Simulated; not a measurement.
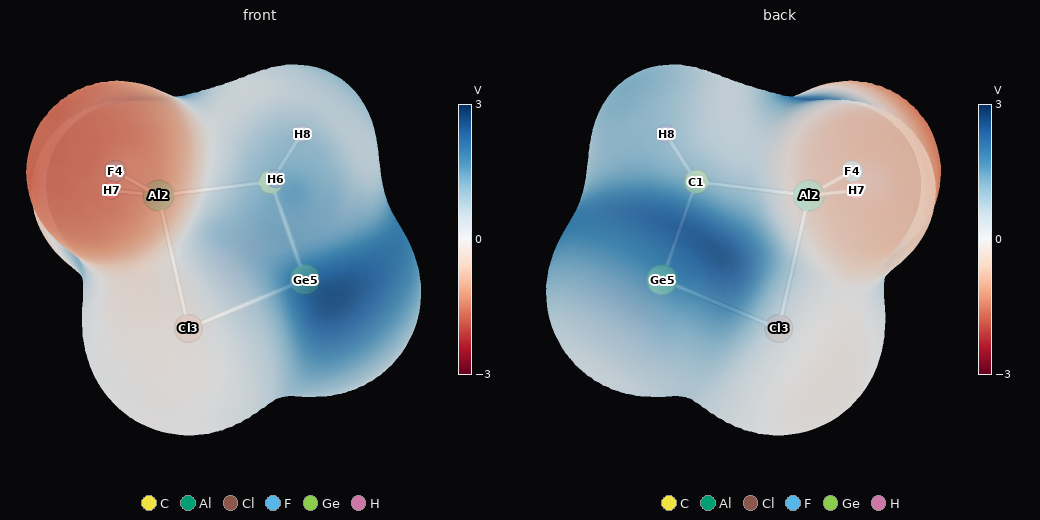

Figure 1: CH3AlClFGe. The molecular electrostatic potential painted on the density surface at 0.002 e/bohr³, seen from the front and from behind; the colour scale runs from red (negative) to blue (positive).

Geometry: PBE0-D3(BJ)/def2-SVP.

These are results of isolated molecule in a Gaussian basis; Kohn-Sham density functional theory, functional PBE0, not measurements.

```tsv
atom	x (Å)	y (Å)	z (Å)
C	0.7790	0.2360	-0.9234
Al	-1.0293	-0.1157	-0.1315
Cl	0.0598	0.4440	1.9638
F	-2.1151	1.1379	-0.3756
Ge	1.9150	-0.0968	0.5872
H	0.6453	1.3337	-1.0333
H	-1.6149	-1.5719	0.0607
H	1.1359	-0.1856	-1.8745
```

### Describe the electrostatic potential map.

The most negative region (about −1.7 V) lies over F4, the most positive (about +2.6 V) over Ge5.

### What dipole moment does the calculation give?

Its dipole moment is 4.44 D.

The run behind this (8 atoms in its input) needed 14 s (wall time) on 2 threads of Intel Xeon Platinum 8259CL (Skylake/Cascade Lake). The host was shared with other jobs. The program was a development build.
